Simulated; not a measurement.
# States layer by layer in five layers of 1T-PtSSe

The density of states of five layers of 1T-PtSSe, projected onto the atoms of each layer (PBE-D3(BJ), 18 × 18 k-points in the plane). Symbols along the top name the layers, the dashed line is the Fermi level. The brightest or darkest 1 % of values share one colour.

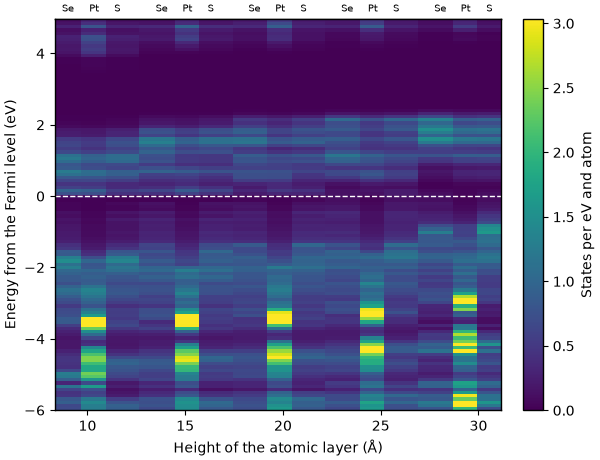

Within 1 eV of the Fermi level the Se layer at 9.0 Å has the most states, 0.48 per eV and atom, and the Pt layer at 29.3 Å the fewest, 0.20. Spin–orbit coupling is left out. The sheet is a model: the run doesn't tell whether it can be made.

Unless a measurement is named, the values are calculated.

The run (SCF, bands and DOS, PBE-D3(BJ), PtSeS, 15 atoms, k-mesh 18×18×1, cutoff 420 eV) took 3 min on 4 threads of Arm Neoverse V1, shared host.
